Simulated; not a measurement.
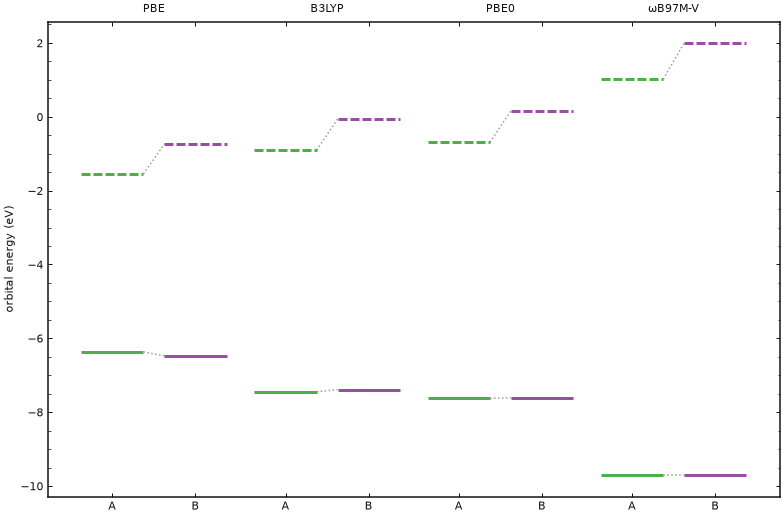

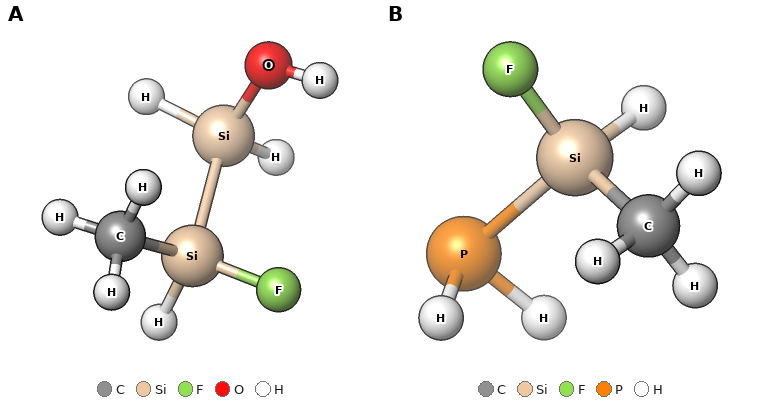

One change: A, CH₇FOSi₂ (SMILES C[Si@H](F)[SiH2]O), becomes B, CH₆FPSi (SMILES C[Si@H](F)P). SiH₃O (bound through Si) on Si is replaced by PH₂. HOMO (solid) and LUMO (dashed) computed in def2-TZVPP at PBE0-D4/def2-TZVP geometries, both minima by their frequencies, gas phase. Empty levels above zero depend strongly on the basis.

What does the change do to HOMO and LUMO?

PBE: the HOMO falls by 0.11 eV, the LUMO rises by 0.80 eV, and the separation goes from 4.82 to 5.74 eV. B3LYP: the HOMO rises by 0.06 eV, the LUMO rises by 0.84 eV, and the separation goes from 6.55 to 7.33 eV. PBE0: the HOMO rises by 0.02 eV, the LUMO rises by 0.85 eV, and the separation goes from 6.94 to 7.77 eV. ωB97M-V: the HOMO hardly moves, the LUMO rises by 0.98 eV, and the separation goes from 10.72 to 11.70 eV.

Do the functionals agree on the effect?

Not on every direction; the HOMO shift lies between −0.11 and 0.06 eV and the LUMO shift between 0.80 and 0.98 eV, while the separations themselves differ by up to 6.0 eV between functionals.

Known limits of this run: one conformer of each flexible molecule.
